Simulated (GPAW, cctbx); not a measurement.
# SnGe: deformation density and structure factors from DFT

Aim: compute the bonding part of the density of SnGe, find which reflections carry it, and see how it biases an ordinary refinement.

The start was made by putting kin elements into a known structure type; the compound need not exist, or be stable, in this form. All numbers below are calculated.

## Step 1: Find the equilibrium geometry

The density hangs on the geometry, so cell and atoms are relaxed first, with the symmetry held. The cutoff is set higher than for the density because stress converges slowly with plane waves.

Settings: GPAW 26.7.0, PBE, 570 eV, 6×6×6 k-points, Fermi–Dirac width 0.1 eV, BFGS to 0.03 eV/Å.

```text
cell
1.0
     3.390000000    0.000000000    0.000000000
     0.000000000    3.390000000    0.000000000
     0.000000000    0.000000000    3.390000000
Sn Ge
1 1
Direct
0.000000000 0.000000000 0.000000000
0.500000000 0.500000000 0.500000000
```

```console
$ OMP_NUM_THREADS=1 mpirun -n 4 gpaw python run.py > gpaw.log
```

```text
BFGS:    0       -7.898320        1.814926
BFGS:    1       -8.021283        1.338076
BFGS:    2       -8.189772        0.243664
BFGS:    3       -8.197021        0.039631
BFGS:    4       -8.197282        0.000981
cell  3.5961 3.5961 3.5961  90.00 90.00 90.00
volume 46.504 A^3, largest force 0.000 eV/A, largest stress 0.01 GPa
```

The cell moved far, while the k-mesh and basis were chosen for the start, so the final shape may be somewhat biased.

After 4 steps the volume has changed by +19.4 % and the energy by -0.299 eV; the largest stress left is 0.01 GPa. It took 7 s on 4 cores of AMD EPYC 9R45 (Zen 5) (shared host), peak memory 0.72 GiB.

Relaxed structure: Pm-3m (no. 221), a = 3.5961 Å, b = 3.5961 Å, c = 3.5961 Å, α = 90.00°, β = 90.00°, γ = 90.00°.

| atom | mult. | x | y | z |
| --- | --- | --- | --- | --- |
| Sn1 | 1 | 0 | 0 | 0 |
| Ge1 | 1 | 1/2 | 1/2 | 1/2 |

## Step 2: The all-electron density

X-rays see the whole electron density, so the PAW density is rebuilt with its core regions. Subtracting spherical free atoms from the same code cancels the cores and leaves the deformation density Δρ, the part due to bonding.

Settings: PBE, 450 eV, 7×7×7 k-points, Fermi–Dirac width 0.1 eV; primitive cell of 2 atoms.

```console
$ OMP_NUM_THREADS=1 mpirun -n 4 gpaw python run.py > gpaw.log
```

```text
|iter:   1|       0s |   -8.123787 | -0.09 |       |
|iter:   2|       0s |   -8.121752 | -2.52 | -1.57 |
|iter:   3|       0s |   -8.093899 | -2.55 | -1.60 |
...
|iter:   6|       0s |   -8.094043c| -5.94 | -3.35 |
|iter:   7|       0s |   -8.094046c| -6.61 | -3.89 |
|iter:   8|       0s |   -8.094046c| -7.55c| -4.96c|
```

```text
grid (36, 36, 36)  electrons 82.000  moved by bonding 0.186 e
deformation density beyond 0.5 A of the nuclei: max 0.020, min -0.030 e/A^3
atom        x       y       z   Voronoi charge  moment
Sn1    0.0000  0.0000  0.0000      0.064       0.00
Ge2    0.5000  0.5000  0.5000     -0.064       0.00
mean inner potential of superposed free atoms 18.756 V
total magnetic moment 0.000 muB
```

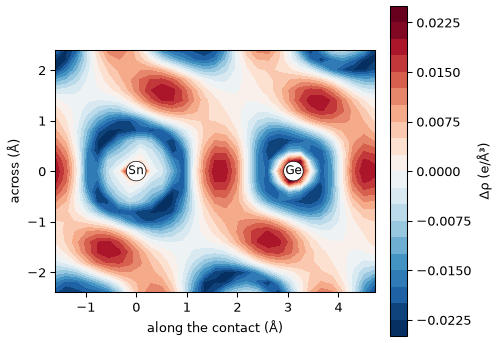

Deformation density in a plane through the shortest contact of the Sn atom at the origin; red gains electrons, blue loses them.

Ge gains most (-0.06 e) and Sn loses most (+0.06 e), as electronegativity suggests. Such charges fall far short of formal ones, since overlapping free atoms already put density on their neighbours. Along the shortest contact from the Sn atom at the map's origin, Sn–Ge at 3.11 Å, Δρ is +0.02 e/Å³ at the midpoint and highest, +0.02, 1.65 Å from Sn (points within 0.5 Å of a nucleus left out): little piles up between the atoms. Point values carry grid noise of about 0.01 e/Å³. The run needed 8 iterations, 3.5 s.

## Step 3: From the density to structure factors

The Fourier components of Δρ, added to those of the free atoms, give the static X-ray structure factors; the Mott–Bethe relation turns them into the Fourier components V of the potential that fast electrons feel.

```text
static structure factors of the conventional cell: F in electrons, V (Mott-Bethe) in volts
   h  k  l      d  |F| table  |F| free   |F| DFT   change   |V| free  |V| DFT  change %
   0  1  0  3.5961    16.043    16.035    15.988   -0.048     2.504    2.565      2.4
   0  1  1  2.5428    66.184    66.186    66.105   -0.081    10.078   10.130      0.5
   1  1  1  2.0762    13.853    13.883    13.901    0.018     1.749    1.741     -0.4
   0  2  0  1.7981    58.806    58.714    58.636   -0.077     7.420    7.445      0.3
   0  2  1  1.6082    12.435    12.492    12.517    0.025     1.404    1.398     -0.4
   1  2  1  1.4681    53.617    53.515    53.552    0.037     6.051    6.043     -0.1
   0  2  2  1.2714    49.549    49.471    49.516    0.045     5.183    5.176     -0.1
   1  2  2  1.1987    10.750    10.799    10.800    0.001     1.020    1.020     -0.0
   0  3  0  1.1987    10.750    10.799    10.804    0.005     1.020    1.019     -0.1
   0  3  1  1.1372    46.226    46.176    46.192    0.015     4.566    4.564     -0.0
   1  3  1  1.0843    10.229    10.287    10.285   -0.002     0.894    0.894      0.0
   2  2  2  1.0381    43.453    43.425    43.437    0.012     4.097    4.096     -0.0
   0  3  2  0.9974     9.848     9.918     9.912   -0.005     0.792    0.793      0.1
   1  3  2  0.9611    41.105    41.091    41.098    0.008     3.724    3.724     -0.0
```

The largest X-ray change is -0.08 e on 011, 0.1 % of |F|. For electrons V goes as (Z − F)/g², so a change of F counts against Z − F, which is small at low angle and wherever the atoms' terms cancel: |V| of 010 moves by +2.4 % (2.50 to 2.56 V) against -0.3 % in |F|. The last three rows change by 0.01 e or less, against 0.08 e at the top: the effect is concentrated at low angle. The tabulated Hartree–Fock atoms differ from the free DFT atoms by up to 0.10 e, so the choice of reference atom matters too.

## Step 4: Convergence

Cutoff and k-mesh: one is changed at a time, to find what the result needs.

| run | ΔF 011 (e) | ΔF 020 (e) | ΔF 010 (e) | q(Ge) (e) | moved (e) | time |
| --- | --- | --- | --- | --- | --- | --- |
| 450 eV 7×7×7 | -0.081 | -0.077 | -0.048 | -0.064 | 0.186 | 3.5 s |
| 250 eV 7×7×7 | -0.081 | -0.069 | -0.048 | -0.063 | 0.228 | 2.7 s |
| 350 eV 7×7×7 | -0.082 | -0.077 | -0.048 | -0.064 | 0.193 | 2.9 s |
| 750 eV 7×7×7 | -0.081 | -0.077 | -0.047 | -0.064 | 0.185 | 4.3 s |
| 450 eV 2×2×2 | -0.099 | -0.067 | -0.006 | -0.004 | 0.199 | 3.2 s |
| 450 eV 4×4×4 | -0.092 | -0.059 | -0.046 | -0.069 | 0.197 | 3.4 s |

Within 0.01 e of the base on all three: 250 eV 7×7×7, 350 eV 7×7×7 and 750 eV 7×7×7. The largest error, 0.042 e, comes with 450 eV 2×2×2. The moved charge is off by up to 23 % among these runs. Times are from shared hosts.

## Step 5: Refining ordinary atoms against data with bonding

Routine crystallography fits spherical atoms. To see the bias, intensities are simulated from tabulated atoms plus the DFT change ΔF, so that bonding alone can misfit (1550 reflections of the full sphere, merged to the counts below, to 0.5 Å, 1.5 % proportional noise plus counting noise, assumed isotropic U as listed, Δρ smeared by the mean U) and refined with cctbx over different ranges.

```csv
range,data,R1,GooF,U Sn1 (true 0.0029),U Ge1 (true 0.0034),largest shift (Å),"Δρ max, min (e/Å³)"
all data,62,0.0020,0.91,0.0029,0.0034,0.0000,"0.11, -0.19"
"low resolution, d > 0.84",19,0.0018,0.74,0.0029,0.0034,0.0000,"0.05, -0.05"
"high order, d < 0.75",39,0.0022,1.01,0.0029,0.0034,0.0000,"0.10, -0.14"
"occupancies free, d > 0.7",28,0.0018,0.79,0.0029,0.0034,0.0000,"0.07, -0.08"
```

With all data GooF is 0.91, so at this noise the bonding hardly shows; the top residual peak, near noise level, lies 1.51 Å from Sn and 1.94 Å from Ge. No U is off by more than 3 s.u. at low resolution. Symmetry fixes every coordinate, so the shifts are zero by construction. With Sn1 held at 1 and the scale free, the other occupancies refine to Ge1 1.000(0.001), within three s.u. of full.

## Step 6: Answer

Bonding moves 0.19 e in the primitive cell of SnGe and changes the structure factors of the conventional cell in the table above by at most 0.08 e (011, 0.1 %), and among reflections above 2 % of the strongest by up to 0.3 % (010). The shortest bond, Sn–Ge, has Δρ = +0.02 e/Å³ at its midpoint. Within 0.01 e of the base on all three: 250 eV 7×7×7, 350 eV 7×7×7 and 750 eV 7×7×7. The largest error, 0.042 e, comes with 450 eV 2×2×2. The moved charge is off by up to 23 % among these runs. With all data GooF is 0.91, so at this noise the bonding hardly shows. Limits: static density, frozen cores, no spin–orbit coupling.

[Outputs are excerpts: Python notices, other lines and further rows are left out; steps that failed or that the build refused (PBEsol, TPSS) are not shown.]

[Logs are printed without paths, hosts, clocks, repeated set-up lines and the standing remarks that a program may print on its own settings, such as how far it seeks lower states.]
